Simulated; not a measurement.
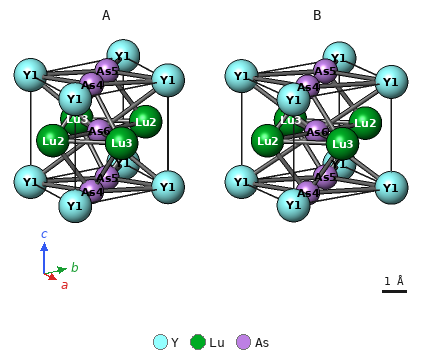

Two geometries of a crystal of YLu2As3 (built on the LaAl2Cu3-65 type type), drawn at one scale. One is the start of a relaxation, the other its converged end. Style: ball-and-stick. Shown: the cell of the calculation, slightly off an axis.

These are results of an electronic-structure code, DFT, PBEsol, plane waves, PAW, not measurements. Set-up: plane-wave cutoff 420 eV; k-point mesh 4 × 4 × 6; occupations fermi dirac; smearing width 0.03 eV; no spin polarisation; cell and atoms relaxed; force threshold 0.01 eV/Å; at most 120 steps.

**Which of the two is the end point?**

Structure B is the relaxed one. The largest moves relative to the cell, 0.31 Å, are those of As4 and As5. As4 goes along [1 −1 0]. Lu and Y stay in place. The volume changes by +3.1 %, with a = b 5.770 → 5.726 Å (−0.8 %), c 4.581 → 4.534 Å (−1.0 %), γ 118.5° → 111.6°. Some distances before and after: As4–As5 3.195 → 3.679 Å, Y1–As4 3.361 → 2.895 Å, Y1–As4 (another image) 3.357 → 3.709 Å, Lu2–Lu3 2.952 → 3.220 Å. Bond angles that change, for instance: Lu2–As6–Lu3 118.5° → 111.6°, Lu2–As6–Lu3 61.5° → 68.4°, As4–Y1–As5 56.8° → 59.5°. The space group stays Cmmm (No. 65). Over 6 accepted moves (7 points after the start) the energy falls by 0.489 eV per cell of the calculation. Largest force component: 0.94 eV/Å at the start, 0.00032 eV/Å at the end. Pressure: 0.64 GPa at the start and 0.01 GPa at the end. At 1 point the geometry stayed and the basis and grid were re-selected for the new cell (energy shift of 2.4 meV per cell of the calculation at most each time).

A run of the PBEsol relaxation behind this (6 atoms in its input) took 1.7 min of wall time on 2 threads of Arm Neoverse V2, with a peak memory of 0.58 GiB. Launch command: `dft run input.yaml --threads 2 --pin off --max-ram 2211MiB --backend cpu --events-out ev --progress --plain --runs-dir out`. The host was shared, and the program was a development build.
